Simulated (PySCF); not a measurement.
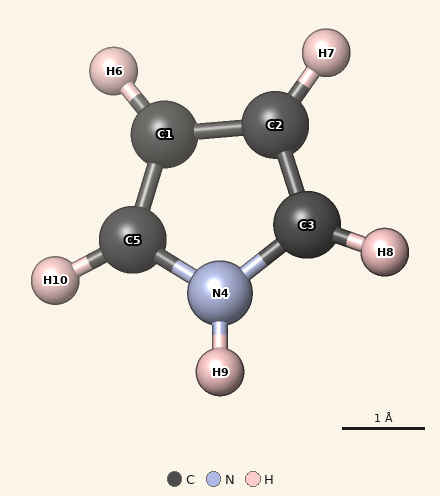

The input geometry of the first run (ball-and-stick view, seen at a tilt; atoms are numbered from 1 in the order of the input).

## C₄H₅N: one change and its effect

System: C₄H₅N, SMILES c1cc[nH]c1.
Method of the first run: GIAO PBE0/cc-pVDZ NMR shielding, non-relativistic, gas phase (PySCF 2.14.0).

The geometry comes from this level: PBE0-D3(BJ)/def2-SVP. Text and figures count atoms from 1; the logs count them from 0 in places.

Input file, the first run:
```
{"job": {"kind": "nmr", "xc": "PBE0", "basis": "cc-pVDZ", "pop": true}, "charge": 0, "multiplicity": 1}
C      0.027631    -1.187220     0.138755
C     -1.113749    -0.398761    -0.172782
C     -0.697583     0.914373    -0.238900
N      0.643601     0.939444     0.019733
C      1.099829    -0.327173     0.251853
H      0.061261    -2.267288     0.267626
H     -2.130472    -0.753151    -0.330868
H     -1.250525     1.826720    -0.451101
H      1.213560     1.772574     0.039189
H      2.146457    -0.519651     0.476766
```

The first line tells a small driver script what to run in PySCF; the rest is the geometry in Å.

Launched with:
```bash
OMP_NUM_THREADS=1 python <driver script> task.json out
```

Hardware: 1 CPU thread, shared host.

Output (the first run):
```
coarse grid: 8512 points
cycle   1  E = -209.8883644248  dE =  9.323e-01  |g| = 3.836e-01  |ddm| = 6.154e+00
cycle   2  E = -209.8575496617  dE =  3.081e-02  |g| = 5.179e-01  |ddm| = 1.524e+00
cycle   3  E = -209.9291245971  dE = -7.157e-02  |g| = 9.412e-02  |ddm| = 8.544e-01
cycle   4  E = -209.9311317852  dE = -2.007e-03  |g| = 2.814e-02  |ddm| = 1.652e-01
cycle   5  E = -209.9313192706  dE = -1.875e-04  |g| = 4.670e-03  |ddm| = 4.099e-02
cycle   6  E = -209.9313233409  dE = -4.070e-06  |g| = 2.203e-03  |ddm| = 8.278e-03
final grid: 82688 points
cycle   7  E = -209.9390220126  dE = -1.995e-05  |g| = 7.882e-03  |ddm| = 5.228e-02
cycle   8  E = -209.9390154686  dE =  6.544e-06  |g| = 9.753e-03  |ddm| = 2.744e-02
cycle   9  E = -209.9390375364  dE = -2.207e-05  |g| = 6.917e-04  |ddm| = 1.420e-02
cycle  10  E = -209.9390376434  dE = -1.071e-07  |g| = 2.321e-04  |ddm| = 1.403e-03
cycle  11  E = -209.9390376540  dE = -1.054e-08  |g| = 5.826e-05  |ddm| = 3.176e-04
cycle  12  E = -209.9390376546  dE = -6.136e-10  |g| = 3.410e-05  |ddm| = 1.240e-04
cycle  13  E = -209.9390376549  dE = -3.029e-10  |g| = 1.023e-06  |ddm| = 4.589e-05
converged SCF energy = -209.9390376549

GIAO shielding tensors (ppm)
atom      isotropic    diamagn.    paramagn.     s11        s22        s33       span
  0 C       88.779     252.403    -163.624     13.792     76.703    175.843    162.050
  1 C       88.781     252.403    -163.622     13.786     76.713    175.844    162.058
  2 C       83.430     256.572    -173.142     12.443     81.284    156.562    144.119
  3 N      115.276     315.969    -200.693     27.787    120.563    197.478    169.691
  4 C       83.431     256.569    -173.138     12.456     81.274    156.563    144.107
  5 H       25.088      30.805      -5.716     22.763     25.976     26.524      3.761
  6 H       25.088      30.805      -5.716     22.764     25.976     26.525      3.761
  7 H       24.822      30.785      -5.963     21.857     25.684     26.923      5.066
  8 H       24.122      30.800      -6.678     18.238     24.157     29.972     11.733
  9 H       24.822      30.785      -5.963     21.858     25.685     26.924      5.066
```

The second run used a changed input.

The two runs side by side:

| quantity | the first run | the second run |
| --- | --- | --- |
| outcome | converged | converged |
| total energy (hartree) | −209.939038 | −209.451796 |
| HOMO (eV) | −5.92 | −6.17 |
| LUMO (eV) | 1.38 | 1.32 |
| dipole moment (D) | 2.03 | 2.04 |
| shielding of C1 (ppm) | 88.8 | 73.7 |
| shielding of C2 (ppm) | 88.8 | 73.7 |
| shielding of C3 (ppm) | 83.4 | 66.9 |
| shielding of N4 (ppm) | 115.3 | 101.5 |
| shielding of C5 (ppm) | 83.4 | 66.9 |
| shielding of H6 (ppm) | 25.1 | 26.7 |
| shielding of H9 (ppm) | 24.1 | 26.5 |
| SCF iterations | 13 | 11 |
| basis functions | 95 | 55 |
| wall time (shared host) | 11 s | 5.8 s |

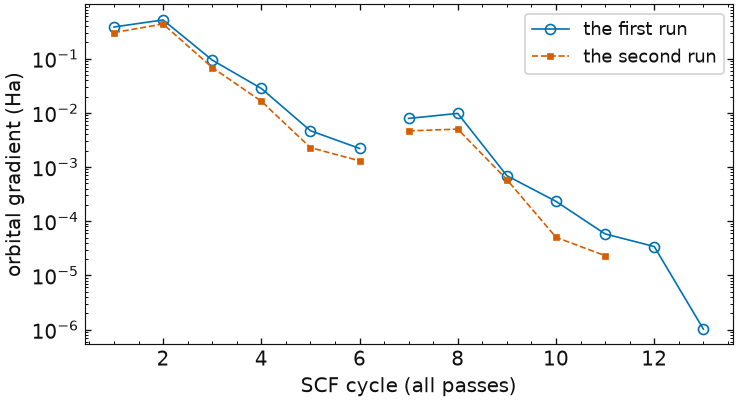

Convergence of the two runs: orbital gradient against the SCF cycle. A break in a curve parts two SCF passes (coarse and final grid). The first run takes 13 cycles in all, and the second run takes 11.

What was changed in the input?

The change (lines with − go, lines with + come):
```diff
-"basis": "cc-pVDZ"
+"basis": "pcSseg-0"
```

The total energy of the second run is 305.7 kcal/mol higher, which measures the change of settings and not a stability. The HOMO goes from −5.92 to −6.17 eV. The LUMO goes from 1.38 to 1.32 eV. Of all shieldings, the largest change is that of C3 and C5, by −16.6 ppm. The SCF takes 11 iterations against 13. The basis functions go from 95 to 55.

Output (the second run):
```
coarse grid: 8512 points
cycle   1  E = -209.4470324893  dE =  8.687e-01  |g| = 3.022e-01  |ddm| = 3.321e+00
cycle   2  E = -209.4233052366  dE =  2.373e-02  |g| = 4.355e-01  |ddm| = 9.137e-01
cycle   3  E = -209.4735542503  dE = -5.025e-02  |g| = 6.851e-02  |ddm| = 5.536e-01
cycle   4  E = -209.4746102913  dE = -1.056e-03  |g| = 1.639e-02  |ddm| = 8.077e-02
cycle   5  E = -209.4746767241  dE = -6.643e-05  |g| = 2.278e-03  |ddm| = 1.993e-02
cycle   6  E = -209.4746776513  dE = -9.271e-07  |g| = 1.301e-03  |ddm| = 3.115e-03
final grid: 82688 points
cycle   7  E = -209.4517911560  dE = -1.396e-05  |g| = 4.641e-03  |ddm| = 1.686e-02
cycle   8  E = -209.4517906508  dE =  5.052e-07  |g| = 5.001e-03  |ddm| = 9.134e-03
cycle   9  E = -209.4517963349  dE = -5.684e-06  |g| = 5.850e-04  |ddm| = 4.633e-03
cycle  10  E = -209.4517964165  dE = -8.164e-08  |g| = 5.045e-05  |ddm| = 5.433e-04
cycle  11  E = -209.4517964171  dE = -5.735e-10  |g| = 2.309e-05  |ddm| = 7.518e-05
converged SCF energy = -209.4517964171

GIAO shielding tensors (ppm)
atom      isotropic    diamagn.    paramagn.     s11        s22        s33       span
  0 C       73.707     259.479    -185.772     -5.308     57.572    168.857    174.165
  1 C       73.708     259.482    -185.773     -5.316     57.582    168.859    174.175
  2 C       66.871     256.661    -189.789     -9.384     64.766    145.232    154.615
  3 N      101.521     337.784    -236.263     10.746    102.507    191.310    180.563
  4 C       66.873     256.656    -189.784     -9.371     64.755    145.233    154.604
  5 H       26.747      29.440      -2.693     24.661     26.482     29.098      4.437
  6 H       26.747      29.441      -2.693     24.661     26.482     29.098      4.437
  7 H       26.437      29.520      -3.082     24.050     26.125     29.138      5.088
  8 H       26.459      32.533      -6.074     21.187     24.889     33.300     12.114
  9 H       26.438      29.520      -3.081     24.051     26.125     29.139      5.088
```

Hardware for the timed runs behind this: one thread of Arm Neoverse N1. The machines were shared with other jobs.
